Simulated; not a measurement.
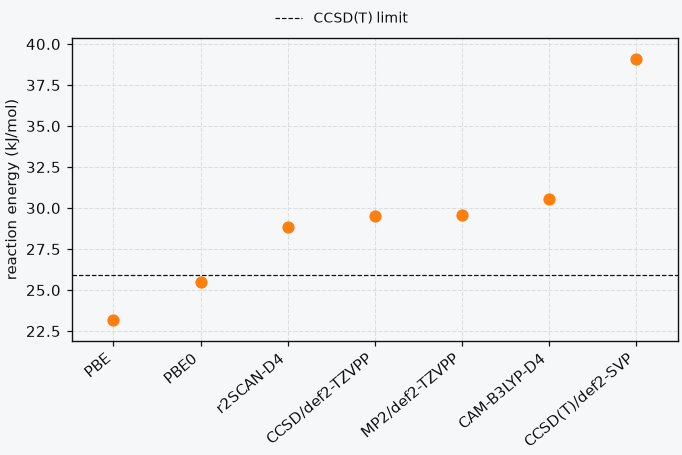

Electronic reaction energy of GeN₂H₄F₂ ([NH2][Ge]([NH2])([F])[F]) + CH₄ (C) → CH₅F₂GeN ([CH3][Ge]([NH2])([F])[F]) + NH₃ (N) (SMILES in brackets) at several levels (functionals in def2-TZVPP unless a basis is named), isolated molecules at PBE0-D4 triple-zeta geometries, minima by their frequencies, no zero-point or thermal terms. The line is frozen-core CCSD(T) at the basis limit (MP2 extrapolated from triple and quadruple zeta, plus CCSD(T) less MP2 in a smaller set). No dispersion term is added to PBE and PBE0. The distance of CCSD/def2-TZVPP, MP2/def2-TZVPP and CCSD(T)/def2-SVP to the limit includes basis error.

What do zero-point energy and temperature add?

Answer. Zero-point change 0.0 kJ/mol; at 298.15 K and 1 bar the CCSD(T) limit plus thermal terms gives an enthalpy of reaction of 27.0 and a free energy of 19.6 kJ/mol (harmonic PBE0-D4 modes, ideal gas).

Give the values.

Answer.
| level | kJ/mol | less CCSD(T) limit |
| --- | --- | --- |
| PBE | 23.2 | −2.7 |
| PBE0 | 25.5 | −0.4 |
| r2SCAN-D4 | 28.9 | 3.0 |
| CCSD/def2-TZVPP | 29.5 | 3.6 |
| MP2/def2-TZVPP | 29.6 | 3.7 |
| CAM-B3LYP-D4 | 30.6 | 4.7 |
| CCSD(T)/def2-SVP | 39.1 | 13.2 |
| CCSD(T) limit | 25.9 | 0.0 |

Note: no scalar relativity up to krypton; outer-core shells are correlated without core-valence functions, which makes the correlated values less sure.
